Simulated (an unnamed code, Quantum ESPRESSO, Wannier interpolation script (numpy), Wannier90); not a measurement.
# free-standing square Pd monolayer, spacing 2.603 A in the unnamed code and in Quantum ESPRESSO with Wannier90, part 2 of 2

The same cell of free-standing square Pd monolayer, spacing 2.603 A goes through two programs. Which numbers are robust?

unnamed code, and Quantum ESPRESSO with Wannier90; PBE, plane waves, spinors with spin–orbit coupling; Wannier interpolation.

So far, Hall conductivity along the spin axis (e²/h): step 4 (sums over the zone) 0.516.

In doubt: a PseudoDojo file used here is known to give poor structures and forces (step 9), which bears on pressures, cells, forces and phonons.

### Step 8. Wannier90

Level of this step: PBE plane-wave DFT on spinors with spin-orbit coupling, PseudoDojo norm-conserving fully relativistic potentials; Wannier functions (Wannier90).

The subspace is chosen for smoothness across the zone with the frozen states kept; with no localisation steps the functions are the projections of the trial orbitals on that subspace.

The input, w.win:

```
num_wann = 18
num_bands = 81
exclude_bands = 1-8
dis_win_max = 27.65
dis_froz_max = 1.21
dis_num_iter = 100
dis_conv_tol = 1e-7
dis_mix_ratio = 0.8
num_iter = 0
conv_tol = 1e-6
conv_window = 4
num_print_cycles = 50
guiding_centres = true
spinors = true
spn_formatted = true
write_u_matrices = true
begin projections
f=0.000000,0.000000,0.500000:s;p;d
end projections
begin unit_cell_cart
ang
 2.60300000 0.00000000 0.00000000
 0.00000000 2.60300000 0.00000000
 0.00000000 0.00000000 14.00000000
end unit_cell_cart
begin atoms_frac
Pd 0.00000000 0.00000000 0.50000000
end atoms_frac
mp_grid = 5 5 1
begin kpoints
 0.0000000000 0.0000000000 0.0000000000
 0.0000000000 0.2000000000 0.0000000000
 0.0000000000 0.4000000000 0.0000000000
 ... (the rest of the uniform mesh)
end kpoints
```

On the command line:

```bash
OMP_NUM_THREADS=1 mpirun -n 2 wannier90.x w > wannier90.out
```

Output:

```text
[excerpt: banners, tables of k-points and intermediate centres left out]
                                    SYSTEM
                                    ------
                              Lattice Vectors (Ang)
                    a_1     2.603000   0.000000   0.000000
                    a_2     0.000000   2.603000   0.000000
                    a_3     0.000000   0.000000  14.000000
                   Unit Cell Volume:      94.85853  (Ang^3)
                        Reciprocal-Space Vectors (Ang^-1)
                    b_1     2.413825   0.000000   0.000000
[...]
 All done: wannier90 exiting
```

Wannier90's subspace iteration was stopped at its cap, which is common practice; the check of the interpolation is the first test of the model.

Numbers from this step:

```yaml
gauge_invariant_spread: 16.60 Å²
diagonal_spread: 0.001019 Å²
off_diagonal_spread: 9.967 Å²
total_spread: 26.57 Å²
```

Interpolated by postw90 (geninterp) along a path through the zone, the model misses the run's bands near the Fermi energy by 20 meV r.m.s. (171 meV at most).

### Step 9. Berry-phase sums

The same sums are made on Wannier90's model.

A script takes Wannier90's subspace and gauge as they are, with no iterations of its own, and reads the exact spin matrices. Pairs of states closer than 0.02 eV are damped in the spin and orbital sums (the key broadening serves the optics alone). Meshes are rounded to multiples of the Wannier mesh, and the results are averaged over the point group, which imposes its zeros and equalities. The cell holds 14.0 Å along the normal, vacuum included. Logs give S/cm of that cell; tables and results give the sheet's conductance, and components with a current or field along the normal have no meaning. The axis is that of the majority spin, which the programs print as a positive magnetization.

The input, berry.in:

```
seed = w
model = wannier90
reduce_mesh = true
fermi_energy = -1.79113
temperature = 300
threads = 2
electrons = 10
moments = -0.000 -0.000 0.327
meshes = 65 65 1  135 135 1  200 200 1
outer_window = -6.33 27.65
frozen_window = -6.33 1.21
broadening = 0.1
plane = -0.5 -0.5 -0.0  1 0 0  0 1 0
plane_points = 61
node_window = 0.2
node_mesh = 14
```

On the command line:

```bash
python berry.py berry.in
```

Output:

```text
Wannier interpolation of Berry-phase quantities

 bands 81, functions 18, k-points 25 (5 5 1), neighbours 6
 states in the outer window: 58 to 80; frozen: 10 to 14
 subspace: Omega_I = 16.6017 A^2 [...]; least singular value of the projections 1.47e-01; [...]; share on the trial orbitals 0.9858
 total spread 26.5699 A^2
   n      centre (A)                     spread (A^2)
   1    0.0000    0.0000    7.0000     2.1044
   2    0.0000    0.0000    7.0000     2.1149
   3    0.0000    0.0000    7.0000     2.4297
   4    0.0000    0.0000    7.0000     2.4394
   5    0.0000    0.0000    7.0000     2.5233
   6    0.0000    0.0000    7.0000     2.5372
[...]
sums are averaged over 16 operations of the point group (8 with time reversal)
 Fermi level of the model for 10 electrons at 300 K: -1.7900 eV (+1 meV from the typed one)
 model ready after 1 s

 anomalous Hall conductivity at the Fermi level (S/cm)
   mesh            T = 0: yz          zx          xy    |  T: yz          zx          xy       seconds   points summed
   65   65    1          0.0         0.0       129.1  |         0.0         0.0       121.8       1.1      4225
  135  135    1          0.0         0.0       128.7  |         0.0         0.0       121.8       0.7      2625
  200  200    1          0.0         0.0       119.3  |         0.0         0.0       121.4       1.4      5775
 mesh 65 65 1: spin Hall z:xy x:yz y:zx     -52.8      -1.4       7.7; orbital    -157.0    -217.2    -721.8; Nernst   0.000   0.000  -0.341
 mesh 135 135 1: spin Hall z:xy x:yz y:zx     -52.8      -1.4       7.7; orbital    -157.1    -217.2    -721.9; Nernst   0.000   0.000  -0.339
 mesh 200 200 1: spin Hall z:xy x:yz y:zx     -52.9      -1.4       7.7; orbital    -157.2    -217.2    -722.1; Nernst   0.000   0.000  -0.335
 largest part removed by the averaging on the shifted mesh 65 65 1 (noise of model and mesh): ahc 0, shc 0, ohc 2

 at the Fermi level, T = 300 K: states below 10.000, density of states 2.136 /eV a cell
 anomalous Nernst conductivity yz zx xy (A/(m K)):     0.000     0.000    -0.335
 plasma energies xx yy zz (eV):    3.430    3.430    0.000
 spin moment of the model (muB):    0.000    0.000    0.343
 orbital moment about the atoms (muB):   0.0000   0.0000   0.0578
 spin Hall conductivity ((hbar/e) S/cm); rows current, columns field
   x         0.0        0.0        0.0
             0.0        0.0       -1.4
             0.0       -7.7        0.0
   y         0.0        0.0        1.4
             0.0        0.0        0.0
             7.7        0.0        0.0
   z         0.0      -52.9        0.0
            52.9        0.0        0.0
             0.0        0.0        0.0
 orbital (atom-centred) Hall conductivity ((hbar/e) S/cm); rows current, columns field
   x         0.0        0.0        0.0
             0.0        0.0     -217.2
             0.0      722.1        0.0
   y         0.0        0.0      217.2
             0.0        0.0        0.0
          -722.1        0.0        0.0
   z         0.0     -157.2        0.0
           157.2        0.0        0.0
             0.0        0.0        0.0
[...]
curvature map on 61 x 61 points: largest |Omega| x y z (A^2)        0.0        0.0       35.1

 touching points of neighbouring bands within 0.2 eV: 10 found (0 s; the search isn't exhaustive)
    k (fractional)              lower band  E-EF (eV)  Chern number
   0.0808  -0.1926   0.0000       11      -0.093 line or unresolved
  -0.1926   0.0808   0.0000       11      -0.093 line or unresolved
   0.0135   0.1660   0.0000       11       0.081 line or unresolved
   0.1660   0.0135   0.0000       11       0.081 line or unresolved
   0.0930   0.2889   0.0000       11      -0.064 line or unresolved
   0.2889   0.0930   0.0000       11      -0.064 line or unresolved
  -0.0654  -0.1827   0.0000       11      -0.037 line or unresolved
  -0.1827  -0.0654   0.0000       11      -0.037 line or unresolved
  -0.1734   0.0443   0.0000       11       0.027 line or unresolved
   0.0444  -0.1734   0.0000       11       0.027 line or unresolved

 done after 5 s
```

Run time: 5.1 s. Hardware: 2 threads; peak memory 0.13 GiB.

The model follows the run's bands within 1.5 eV of the Fermi energy to 20 meV r.m.s. and 171 meV at worst, inside the 50 and 400 meV that were set as limits.

On the meshes from coarse to fine the Hall conductance at 300 K reads 0.440, 0.440 and 0.439 e²/h. The last step changes it by under 1 %, so at the Fermi energy the sum has settled for this model.

On the meshes from coarse to fine the spin Hall component z:xy at 300 K reads -0.191, -0.191 and -0.191 (hbar/e) e²/h. The last step changes it by under 1 %, so at the Fermi energy the sum has settled for this model.

### Step 10. The two chains compared

Potentials: norm-conserving in the unnamed code, norm-conserving in Quantum ESPRESSO (the same PseudoDojo files). Cutoffs 890 and 952.4 eV, self-consistent meshes 8×8×1 and 8×8×1, smearing 0.05 and 0.05 eV.

| quantity | unnamed code | Quantum ESPRESSO |
| --- | --- | --- |
| Hall conductivity, xy (e²/h) | 0.516 | 0.439 |
| Nernst conductivity, xy (nA/K) | -0.405 | -0.469 |
| spin Hall conductivity ((hbar/e) e²/h) | -0.151 | -0.191 |
| miss along the path near the Fermi energy, r.m.s. (eV) | 0.007423 | 0.0202 |

The runs together. The anomalous Hall conductivity by shift of the Fermi energy, zero at the neutral filling:

| shift of the Fermi energy (eV) | unnamed code (e²/h) | Quantum ESPRESSO (e²/h) |
| --- | --- | --- |
| -1.4 | -0.188 | -0.103 |
| -1.2 | -0.838 | -0.896 |
| -1.0 | 0.265 | -0.023 |
| -0.8 | 0.102 | 0.123 |
| -0.6 | 0.502 | 0.918 |
| -0.4 | -0.017 | -0.334 |
| -0.2 | -0.489 | -0.477 |
| 0.0 | 0.516 | 0.439 |
| 0.2 | 0.341 | 0.39 |
| 0.4 | 0.035 | 0.035 |
| 0.6 | 0.0160 | 0.0150 |
| 0.8 | 0.01 | 0.01 |
| 1.0 | 0.008 | 0.008 |
| 1.2 | 0.00700 | 0.00700 |
| 1.4 | 0.007 | 0.00600 |

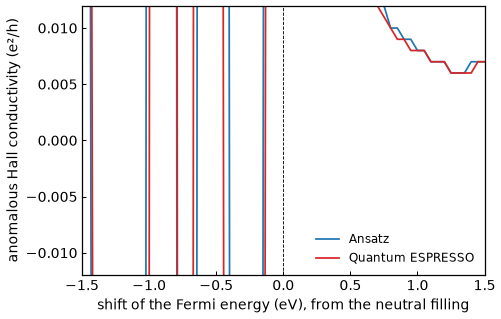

Anomalous Hall conductivity, plotted against shift of the Fermi energy.

### Step 11. A check by hand

The log gives 121.4 S/cm for a cell 14.00 Å high. A sheet's conductance is that value times the height: 121.4 S/cm × 14.00×10⁻⁸ cm = 1.700×10⁻⁵ S. One quantum is e²/h = 3.874×10⁻⁵ S, so the sheet carries 0.439 e²/h, whatever the vacuum.

### Step 12. Results

```
Hall conductivity, xy, unnamed           : 0.516 e²/h
Hall conductivity, xy, Quantum ESPRESSO  : 0.439 e²/h
spin Hall conductivity, unnamed          : -0.151 (hbar/e) e²/h
spin Hall conductivity, Quantum ESPRESSO : -0.191 (hbar/e) e²/h
```

In words: The Hall conductivities, 0.516 and 0.439, differ by 15 % of the larger. The spin Hall conductivities, -0.151 and -0.191, differ by 21 % of the larger, more than the last mesh step of either sum. The cause can lie in the models or in the self-consistent states themselves; these runs don't tell which. A shift of the Fermi energy by ±0.1 eV moves the largest component of the unnamed-code model between 0.335 and 0.585 e²/h, so doping, disorder or another functional can change it much. Leaving out the off-diagonal position elements (the tight-binding limit) moves the Hall vector by 1.6 %. Over the scan the two curves (xy) lie furthest apart at a shift of -0.60 eV (0.502 against 0.918), which is 45 % of the larger curve's peak. Both models are summed by one script on like meshes, so this tests the states and the Wannier functions, not the sum. The spin operators differ too: projected for the unnamed code, exact for Quantum ESPRESSO. The self-consistent runs give net moments of 0.34 and 0.34 μB a cell. In the results only the spin Hall component with the spin along the moments is given; where spin–orbit splittings are small, it also hangs on the damping of close pairs (0.02 eV here). Only the intrinsic part is computed; wherever there are carriers, scattering adds side-jump and skew parts of either sign. The typed magnetic state was kept; it was not shown to be the lowest, and a real sample may order otherwise. The atoms were not relaxed.

[Logs and program files are shortened in this print: banners, set-up blocks, solver, clock and traceback lines can be left out without a mark of their own.]

[Logs are printed without paths, hosts, clocks, repeated set-up lines and the standing remarks that a program may print on its own settings, such as how far it seeks lower states.]

[Hosts, paths, dates, database ids (printed as entryN), source tags and the programs' standing remarks are cut or masked in the printed files.]

[Where a cell is said to come from a database of computed structures, the database is the Materials Project.]

[Lattice constants of own cells that a recipe calls measured were typed without a cited source.]

[This study's Quantum ESPRESSO runs used version 7.5.]
